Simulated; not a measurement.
CHClF₂: energy and gradient calculation

System: CHClF₂, SMILES FC(F)Cl.
Method: HF/STO-3G, RHF.

The geometry comes from this level: PBE0-D4/def2-TZVP. Figures and captions count atoms from 1; the log counts them from 0 in places.

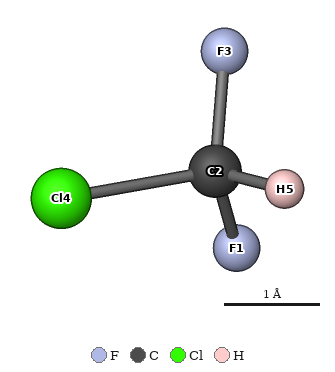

Fig. 1: The input geometry (ball-and-stick view, seen at a tilt; atoms are numbered from 1 in the order of the input). Bond lengths as drawn: C–Cl 1.76 Å, C–F 1.33 Å and C–H 1.09 Å.

**Input file**
```yaml
crystal:
  periodic: [false, false, false]
  atoms:
    - {symbol: F, position_ang: [0.038900, -0.568100, 1.222300]}
    - {symbol: C, position_ang: [0.109400, 0.023600, 0.028300]}
    - {symbol: F, position_ang: [0.844200, -0.745900, -0.776900]}
    - {symbol: Cl, position_ang: [-1.511000, 0.208900, -0.640800]}
    - {symbol: H, position_ang: [0.568600, 1.007800, 0.125800]}
basis:
  gaussian:
    orbitals: STO-3G
hamiltonian:
  xc: hf
accuracy: high
output: {forces: true, orbitals: {seedname: orbitals}}
```

Launched with:
```bash
dft run job.yaml --threads 1 --pin off --max-ram 2610MiB --events-out events.jsonl --progress --plain --runs-dir runs
```

**The program's output**
```
Functional definition: HF
  name "HF"
  exchange = exact_x
  correlation = 0
471 factors; integrals over basis functions are off by at most 3.5e-8 eV
mean field evaluation 1: about -18733.4795 eV, gradient 3.7e1 eV
mean field evaluation 2: about -18733.6486 eV, gradient 3.7e1 eV
mean field evaluation 4: about -18738.5374 eV, gradient 1.9e0 eV
mean field evaluation 8: about -18738.5567 eV, gradient 3.5e-4 eV
mean field -18738.55668824 eV, -688.6292568431 hartree, gradient 2.0e-8 eV, S^2 0.000000; 0 other end points of the search recorded, 0 dependent functions left out
the calculation of the forces begins
reference -18738.55668824 eV, -688.6292568431 hartree; 21, 21 occupied and 4, 4 virtual orbitals, 471 factors
Total energy: -18738.55668824 eV, -688.6292568431 hartree
Atom 0 at     0.038900    -0.568100     1.222300 Å, force    -0.171028    -0.922786     2.053685 eV/Å
Atom 1 at     0.109400     0.023600     0.028300 Å, force     1.201481     0.589475     0.437743 eV/Å
Atom 2 at     0.844200    -0.745900    -0.776900 Å, force     1.237034    -1.236338    -1.437866 eV/Å
Atom 3 at    -1.511000     0.208900    -0.640800 Å, force    -2.493793     0.465208    -1.046124 eV/Å
Atom 4 at     0.568600     1.007800     0.125800 Å, force     0.226307     1.104441    -0.007438 eV/Å
Dipole moment:     0.310300     0.166022     0.110146 e Å
```

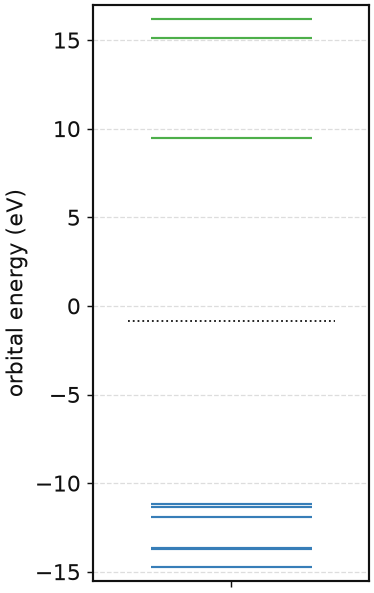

Fig. 2: Orbital energies near the frontier; the dotted line parts filled from empty levels, and levels within 0.02 eV of each other stand side by side. Highest filled −11.18 eV, lowest empty 9.47 eV, 20.65 eV apart.

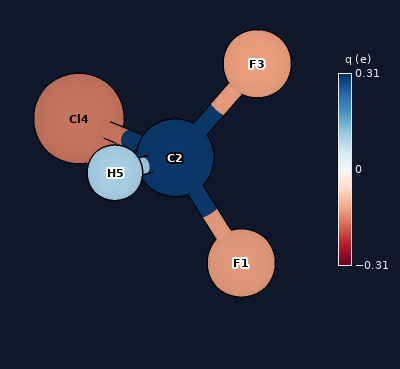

Fig. 3: Mulliken charges, as the colour of each atom (ball-and-stick view, seen at a tilt; atoms are numbered from 1 in the order of the input). By element: F −0.12, C +0.30, Cl −0.15 and H +0.10 e.

**Summary**

| quantity | value |
| --- | --- |
| outcome | converged |
| total energy | −688.629257 hartree |
| basis functions | 25 |
| largest force | 2.744 eV/Å |
| SCF solution under orbital rotations | stable |
| HOMO | −11.18 eV |
| LUMO | 9.47 eV |
| dipole moment | 1.77 D |
| hardware | 1 thread of Arm Neoverse N1, 54 GiB of memory available, shared host |
| wall time | 0.69 s |
| peak memory | 0.23 GiB |
